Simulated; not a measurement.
## Lattice dynamics of TiO2 monolayer (2H)

Wanted: vibrations and spectra of TiO2 monolayer (2H); the cell is already relaxed. After the zone centre comes a 6×6×1 q mesh on a 12×12×1 k mesh.

Method: DFT PBE, scalar-relativistic, plane waves, PAW.

**1. The structure**

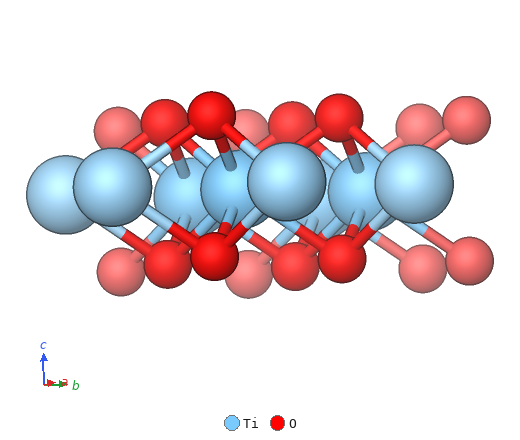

The starting structure, seen slightly off an axis (titanium blue, oxygen red). 2×2×1 cells are drawn. Some periodic images of atoms are drawn too.

The cell holds 3 atoms: 1 Ti and 2 O. Cell: a = 2.882 Å, b = 2.882 Å, c = 28.700 Å, α = 90.0°, β = 90.0°, γ = 120.0°. Vacuum lies along c.

**2. Linear response at the zone centre**

The cell comes from relaxations at this level that are not shown. The zone centre comes first: it holds the modes that light can see, as far as symmetry allows. The response to a homogeneous field gives the Born charges and the dielectric tensor, and its change with displacement the Raman tensors.

File input.yaml:

```yaml
crystal:
  lattice:
    - [2.8820051933, 0.0, 0.0]
    - [-1.4410025967, 2.4958897113, 0.0]
    - [0.0, 0.0, 28.7]
  atoms:
    - { symbol: Ti, position: [0.3333333333, 0.6666666667, 0.3484320557] }
    - { symbol: O, position: [0.6666666667, 0.3333333333, 0.3876845417] }
    - { symbol: O, position: [0.6666666667, 0.3333333333, 0.3091795698] }
  periodic: [true, true, false]
kpoints:
  mp_grid: { grid: [12, 12, 1] }
hamiltonian:
  xc: pbe
scf:
  occupations: { method: fixed }
output:
  eigenvalues: true
phonons:
  method: dfpt
  dielectric: true
  raman: true
```

Started as:

```console
dft run input.yaml --threads 8 --pin off --max-ram 14336MiB --backend cpu --events-out ev --progress --plain --runs-dir out
```

Numbers of over 12 decimals in the logs are rounded to 6 here.

Log:

```text
Warning: phonons.dielectric: true without phonons.rigid_motions: the static dielectric tensor ε⁰ will be withheld (ε∞, Z* and the rows of modes are given); for a crystal or a slab, whose only rigid motions are the translations, set phonons.rigid_motions: translations
Warning: crystal.symmetry: narrowed to the stabiliser of the run's FFT grids — unitary ops 12 → 6. A phonons.method: dfpt run fills in the rows of the dynamical matrix that it does not solve by its symmetry operations, which is exact only for operations that map its FFT grids onto themselves: filled in by any other, the frequencies could depend on the order in which like atoms are typed, or, by more than the grids' own error, on where the crystal sits among the grids' points. Excluded: 6 operations. The run can therefore solve more perturbations, solve them on more k-points, or both, and cost more. [rest of the remark cut]
Engine: dft, aarch64-unknown-linux-gnu
Pseudopotentials: kind: paw
Pseudopotential: Ti, paw, valence charge 12, recommended cutoff 420 eV (normal), Ti.paw
Pseudopotential: O, paw, valence charge 6, recommended cutoff 420 eV (normal), O.paw
Functional definition: PBE
  parameter kappa = 0.804
  parameter beta = 0.066725
  exchange = pbe_x(kappa = kappa, mu = beta*pi^2/3)
  correlation = pbe_c(beta = beta)
Crystal: 3 atoms, lattice volume = 206.444 Å³
Basis set: ecut = 420 eV, 4055 PW (Γ), exchange–correlation on 40×40×384 points (8 copies of the dense FFT grid, shifted against one another)
Bands: 16, of which v1, the nominal top of the filled ones, is band 12 counted from 1 (11 counted from 0)
Symmetry: 12 space group operations
k-points: 43 of 144 (irreducible under 2 space group operations, time reversal used)
Non-local potential: Ti, projectors of the file, l = 0: 3, l = 1: 2, l = 2: 3, l = 3: 1
Non-local potential: O, projectors of the file, l = 0: 2, l = 1: 2, l = 2: 1
PAW form: soft (Blöchl's): semilocal exchange-correlation on the pseudo side does not see the compensation charge
PAW one-centre angular grid: Ti, 590 points (default); XC on 64 Gauss nodes
PAW one-centre angular grid: O, 110 points (default); XC on 64 Gauss nodes
Initial density: superposition of atomic densities (neutral atoms: chi_scale 0, normalization atom), corrected by the library's trained network
Initial wavefunctions: pseudopotential atomic-orbital guess
Functional: x = pbe(κ = 0.804, μ = 0.219515), c = pbe(β = 0.066725)
SCF iter   1: F=—  HF=-3636.968455 eV  |F-HF|=—  |Δ(HF+E_count)|=         —  Δρ=6.01e-3  dr2=4.41e-2  ethr=1.77e-3  ⟨swp⟩=6.9  Hψ=4314  notcnv=0  defer=60
preconditioner: auto → none  [insulator: Δε(μ)=1.337 eV  Ē_g=9.703 eV  n_scr=16 (ndim 8)  ℏωp=10.3 eV  f_vac=0.819  ε∞_Penn≈2.1]
SCF iter   2: F=—  HF=-3636.965914 eV  |F-HF|=—  |Δ(HF+E_count)|=   2.54e-3  Δρ=5.59e-3  dr2=6.52e-2  ethr=1.84e-4  ⟨swp⟩=3.8  Hψ=1902  notcnv=0  defer=83
SCF iter   3: F=—  HF=-3636.962147 eV  |F-HF|=—  |Δ(HF+E_count)|=   3.77e-3  Δρ=4.03e-3  dr2=3.87e-2  ethr=1.84e-4  ⟨swp⟩=3.5  Hψ=1337  notcnv=0  defer=83
SCF iter   4: F=—  HF=-3636.957040 eV  |F-HF|=—  |Δ(HF+E_count)|=   5.11e-3  Δρ=1.63e-3  dr2=6.19e-3  ethr=1.61e-4  ⟨swp⟩=2.4  Hψ=996  notcnv=0  defer=82
SCF iter   5: F=—  HF=-3636.956580 eV  |F-HF|=—  |Δ(HF+E_count)|=   4.60e-4  Δρ=2.15e-4  dr2=3.62e-5  ethr=2.58e-5  ⟨swp⟩=2.9  Hψ=1214  notcnv=0  defer=86
SCF iter   6: F=—  HF=-3636.956655 eV  |F-HF|=—  |Δ(HF+E_count)|=   7.44e-5  Δρ=2.45e-4  dr2=1.02e-4  ethr=1.51e-7  ⟨swp⟩=3.9  Hψ=1801  notcnv=0  defer=86
SCF iter   7: F=—  HF=-3636.956637 eV  |F-HF|=—  |Δ(HF+E_count)|=   1.80e-5  Δρ=1.08e-4  dr2=2.08e-5  ethr=1.51e-7  ⟨swp⟩=2.9  Hψ=1168  notcnv=0  defer=83
SCF iter   8: F=—  HF=-3636.956636 eV  |F-HF|=—  |Δ(HF+E_count)|=   1.01e-6  Δρ=1.10e-5  dr2=1.82e-7  ethr=8.66e-8  ⟨swp⟩=3.1  Hψ=1198  notcnv=0  defer=77
SCF iter   9: F=—  HF=-3636.956710 eV  |F-HF|=—  |Δ(HF+E_count)|=   7.39e-5  Δρ=2.20e-6  dr2=4.91e-9  ethr=7.58e-10  ⟨swp⟩=3.5  Hψ=1554  notcnv=0  defer=71
SCF iter  10: F=—  HF=-3636.956710 eV  |F-HF|=—  |Δ(HF+E_count)|=   1.21e-9  Δρ=6.70e-7  dr2=3.86e-10  ethr=2.04e-11  ⟨swp⟩=3.4  Hψ=1494  notcnv=0  defer=69
SCF iter  11: F=-3636.956710 eV  HF=-3636.956710 eV  |F-HF|=3.14e-11  |Δ(HF+E_count)|=  1.89e-10  Δρ=1.09e-7  dr2=9.76e-12  ethr=1.00e-12  ⟨swp⟩=17.0  Hψ=6423  notcnv=0
SCF 1 converged in 11 iterations: F = -3636.956710 eV  dr2 = 9.76e-12
  greatest PAW one-centre occupation: 0.999 electrons in one spin orbital (limit 2), on the Ti atom at site 0 (counted from 0), in its partial waves of l = 0
DFPT response loops at Γ: preconditioner auto → none (the input reference at scf.mixing.eps_inf says where Resta's filter doesn't serve); β = 0.50; Broyden in place of MSR1
── the response to a field inside a basis, on 12×12×1 k-points: an SCF that follows is theirs, and a resumed run solves both again ──
Bands: 13, of which v1, the nominal top of the filled ones, is band 12 counted from 1 (11 counted from 0)
k-points: 42 of 144 (irreducible under 2 space group operations, time reversal used)
Initial density: handed on by an earlier stage of this run
Initial wavefunctions: pseudopotential atomic-orbital guess (no wavefunctions were taken with the density)
Eigensolver: Dense (42 Hₖ)
SCF iter   1: F=—  HF=-3636.956488 eV  |F-HF|=—  |Δ(HF+E_count)|=         —  Δρ=1.88e-4  dr2=1.42e-5  ethr=1.00e-1
preconditioner: auto → none  [insulator: Δε(μ)=1.220 eV  Ē_g=7.711 eV  n_scr=16 (ndim 8)  ℏωp=10.3 eV  f_vac=0.815  ε∞_Penn≈2.8]
SCF iter   2: F=—  HF=-3636.956492 eV  |F-HF|=—  |Δ(HF+E_count)|=   4.41e-6  Δρ=1.12e-4  dr2=2.27e-5  ethr=5.91e-8
SCF iter   3: F=—  HF=-3636.956497 eV  |F-HF|=—  |Δ(HF+E_count)|=   5.16e-6  Δρ=1.40e-4  dr2=4.37e-5  ethr=5.91e-8
SCF iter   4: F=—  HF=-3636.956491 eV  |F-HF|=—  |Δ(HF+E_count)|=   5.94e-6  Δρ=1.43e-5  dr2=1.64e-7  ethr=5.91e-8
SCF iter   5: F=—  HF=-3636.956491 eV  |F-HF|=—  |Δ(HF+E_count)|=   7.58e-8  Δρ=3.14e-6  dr2=5.70e-9  ethr=6.83e-10
SCF iter   6: F=-3636.956491 eV  HF=-3636.956491 eV  |F-HF|=3.82e-11  |Δ(HF+E_count)|=   4.89e-9  Δρ=1.66e-7  dr2=1.92e-11  ethr=2.37e-11
SCF 1 converged in 6 iterations: F = -3636.956491 eV  dr2 = 1.92e-11
DFPT response loops at Γ: mixed as the last ones told, above
DFPT response loops at Γ: mixed as the last ones told, above
DFPT response loops at Γ: mixed as the last ones told, above
SCF converged after 11 iterations
Free energy (F): -3636.956710 eV
Harris-Foulkes:  -3636.956710 eV  (|F-HF|=3.14e-11)
Internal energy: -3636.956710 eV  (E = F + TS)
E sigma→0 (E₀):  -3636.956710 eV
Fermi energy:    -8.542224 eV
--- Per-component energies (eV) ---
  E_band       = -612.657360
  E_kinetic    = 621.700557
  E_local      = -45814.778684  (includes V_loc(G=0)·N_el)
  E_nonlocal   = 99.745942
  E_hartree    = 22515.055178
  E_xc         = -245.739172
  E_vxc        = -311.135426  (∫ρ·V_xc dr)
  E_paw        = -1361.026082  (= ΣΔE_a)
  E_vpaw       = -238.305125  (= ΣTr[D̂ρ^β])
  E_aug_tail   = 0.004991  (compensation charges beyond the density's cutoff)
  E_ewald      = 20548.080560
  E_smearing   = -0.000000  (= −TS)
  E_closure    = 0.000000  (closes the sum)
  Σ components = -3636.956710   (vs F -3636.956710, Δ=0.00e0)
--- Band table (eV; the first three rows and the last of 43) ---
  k-point 0: bands = [... 8 lower, -11.4358, -10.1053, -10.1053, -8.7734, -5.3960, -4.3285, -4.3285, -4.2901]
  k-point 1: bands = [... 8 lower, -11.3505, -10.2772, -10.2103, -8.6855, -5.6234, -4.3864, -4.3227, -4.2089]
  k-point 2: bands = [... 8 lower, -11.1147, -10.6560, -10.4762, -8.5793, -6.1480, -4.4184, -4.4054, -4.0800]
  k-point 42: bands = [... 8 lower, -11.5373, -10.7644, -10.5245, -8.7512, -7.3252, -5.0028, -3.9187, -3.8465]
--- Phonons (Γ-DFPT): 6 representative perturbations + reference, on 43 of 144 k-points (Σ response iterations 32) ---
  ASR residual: 1.398e-4 → 0.000e0 eV/Å²; symmetrization residual: 1.027e-5 eV/Å²
  The last average, over the group as it would stand without the narrowing to the FFT grids, took up to 2.007e-6 eV/Å² of the zone centre's force constants
  ASR residual per site (eV/Å²): 6.40e-5 1.40e-4 5.82e-5
  Γ frequencies (cm⁻¹): -300.59 -300.59 0.00 0.00 0.00 404.46 404.46 602.86 717.76
  ε∞ (high-frequency dielectric tensor):
        1.972179     0.000000     0.000000
        0.000000     1.972179     0.000000
        0.000000     0.000000     1.117587
  α∞ (the layer's polarisability for a field applied outside it; Å, Gaussian; ε∞ is over the cell's 28.700 Å):
        2.220334     0.000000     0.000000
        0.000000     2.220334     0.000000
        0.000000     0.000000     0.268554
  ε⁰ (static dielectric tensor): not given — the deck does not say what the cell's rigid motions are, and on a molecule in a box or a wire the rigid rotations would enter the sum over the modes at Γ. For a crystal or a slab, whose only rigid motions are the translations, set phonons.rigid_motions: translations.
  Born effective charges Z* (e; rows j = field, columns β = displacement):
    site 0:
         4.91239    0.00000   -0.00000
         0.00000    4.91239   -0.00000
         0.00000    0.00000    0.62712
    site 1:
        -2.45619   -0.00000    0.00000
        -0.00000   -2.45619   -0.00000
         0.00000   -0.00000   -0.31356
    site 2:
        -2.45619   -0.00000   -0.00000
        -0.00000   -2.45619    0.00000
         0.00000    0.00000   -0.31356
  Z* charge neutrality: 2.539e-5 e pre-enforcement
  k-mesh period / interband length: 28.7 Å / 0.92 Å = 31.21 at k = (0.0000, 0.0000, 0.0000), direct gap 3.377 eV — 14 or more, which is no proof of convergence; an axis of the mesh has one division: compare the results on two meshes, or along an axis of vacuum in a longer cell
  Raman tensors (in the event stream and the table raman_tensors.tsv): an entry may err by 6.6e-2 Å², one of the second-order susceptibility by 9.4e-2 pm/V (basis, points and sum rule); their sum over the sites missed zero by 8.539e-5 Å² ahead of its enforcement
  optical modes at Γ without the LO–TO term, one row a degenerate level:
      ω (cm⁻¹)  modes    IR ((D/Å)²/amu)  static Raman (Å⁴/amu)  depolarisation
       -300.59      2             0.0000                14.2910           0.750
        404.46      2            58.0598               153.7912           0.750
        602.86      1             0.4731                 0.0000               —
        717.76      1             0.0000               257.0220           0.111
```

Run time: 83 s. Hardware: 8 threads of Arm Neoverse V1, shared host; peak memory 2.2 GiB; 9.6 min of CPU time.

This step gave:

| Quantity | Value |
| --- | --- |
| gap on the k-mesh | 1.217 eV |
| sum-rule residual before enforcement | 1.40e-4 eV/Å² |
| miss of the charge sum rule | 2.54e-5 e |
| point group | -6m2 |
| area per atom | 2.398 Å² |
| highest optical mode at the zone centre (no LO-TO term) | 717.8 cm⁻¹ |
| lowest optical zone-centre mode | -300.6 cm⁻¹ |
| largest Born charge (third of the trace) | 3.484 e |

Without the LO-TO term. Patterns of degenerate modes are one choice out of their space. Modes at Γ, with each element's share of the kinetic energy (negative means imaginary):

| mode | frequency (cm⁻¹) | symmetry | Ti % | O % |
| --- | --- | --- | --- | --- |
| 1 | -300.6 | E'' | 0 | 100 |
| 2 | -300.6 | E'' | 0 | 100 |
| 3 | 0.0 | acoustic | 60 | 40 |
| 4 | 0.0 | acoustic | 60 | 40 |
| 5 | 0.0 | acoustic | 60 | 40 |
| 6 | 404.5 | E' | 40 | 60 |
| 7 | 404.5 | E' | 40 | 60 |
| 8 | 602.9 | A2'' | 40 | 60 |
| 9 | 717.8 | A1' | 0 | 100 |

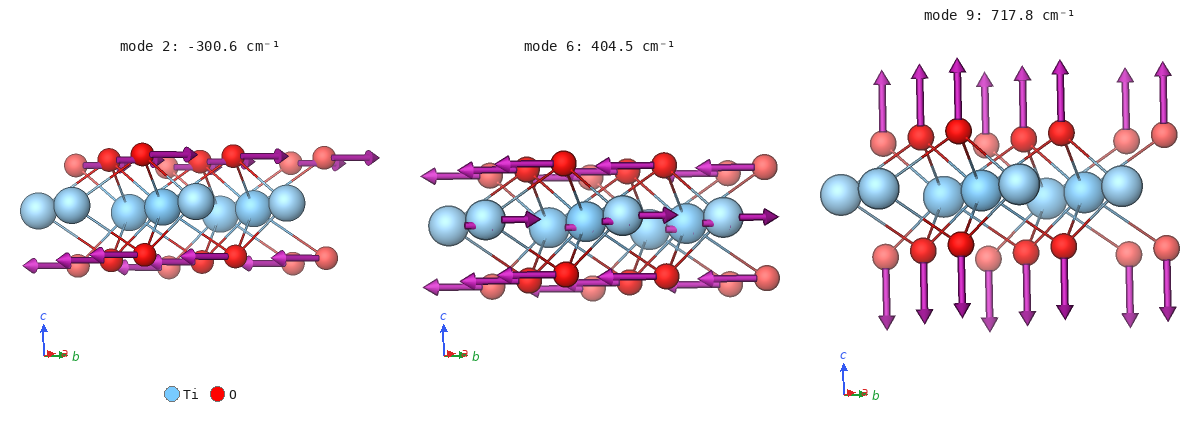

Displacement patterns of modes 2, 6 and 9 at Γ; arrows are exaggerated. 2×2×1 cells are drawn. Some periodic images of atoms are drawn too.

High-frequency dielectric tensor, averaged over the cell of height 28.7 Å or as lengthened by the program, vacuum included. Tensor:

```csv
,x,y,z
x,1.972,0,0
y,0,1.972,0
z,0,0,1.118
```

Born charge (rows field, columns displacement) (e), principal values of the symmetric part by kind of site:

| atom | atoms with these values | low | middle | high | mean |
| --- | --- | --- | --- | --- | --- |
| Ti1 | 1 | 0.63 | 4.91 | 4.91 | 3.48 |
| O2 | 2 | -2.46 | -2.46 | -0.31 | -1.74 |

In full for Ti1:

```
4.91 0.00 0.00
0.00 4.91 0.00
0.00 0.00 0.63
```

Transverse modes; imaginary modes are left out. Lines of the infrared spectrum (strongest = 100):

| position (cm⁻¹) | label | relative intensity |
| --- | --- | --- |
| 404 | E' | 100 |
| 603 | A2'' | 0.8 |
| 718 | A1' | 0.0 |

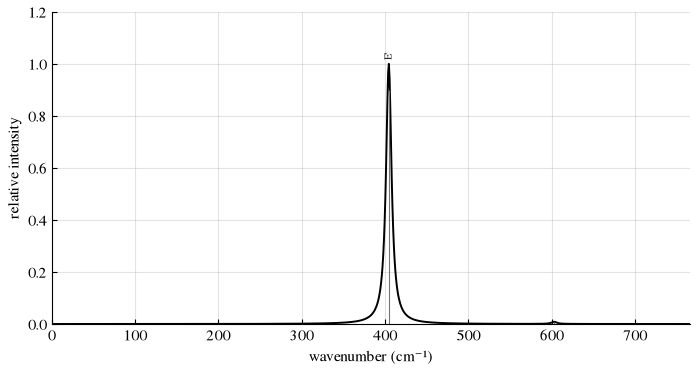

The infrared spectrum, broadened with Lorentzians of width 8 cm⁻¹; bars mark the lines.

Activity x (w_L - w)^4 (n + 1)/w, 532 nm, 300 K; imaginary modes are left out; the tensors are static ones, while 532 nm light lies above the computed direct gap, where resonance would change the heights. Raman lines, with heights relative to the strongest:

| position (cm⁻¹) | label | relative intensity |
| --- | --- | --- |
| 404 | E' | 100 |
| 603 | A2'' | 0.0 |
| 718 | A1' | 78 |

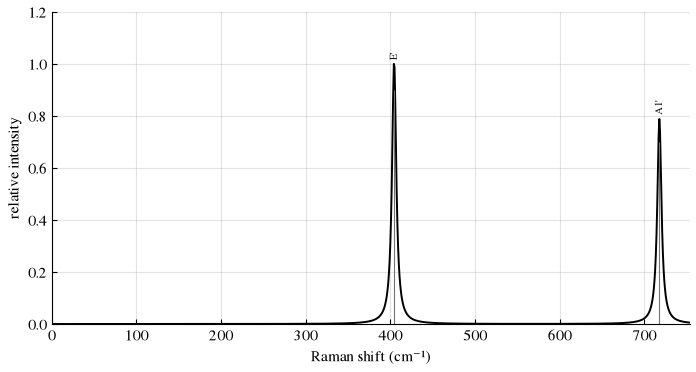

The Raman spectrum, broadened with Lorentzians of width 6 cm⁻¹; bars mark the lines.

Before it was imposed, the acoustic sum rule was missed by 1.4e-4 eV/Å² and the charge sum rule by 2.5e-5 e. Small misses are needed for a sound result but don't prove that mesh and cutoff are converged. The lowest optical mode is imaginary, 300.6i cm⁻¹, so the energy falls along it.

(Part 1 of 2 ends here.)

[Logs are printed without paths, hosts, clocks, repeated set-up lines and the standing remarks that a program may print on its own settings, such as how far it seeks lower states.]

[Hosts, paths, dates, database ids (printed as entryN), source tags and the programs' standing remarks are cut or masked in the printed files.]
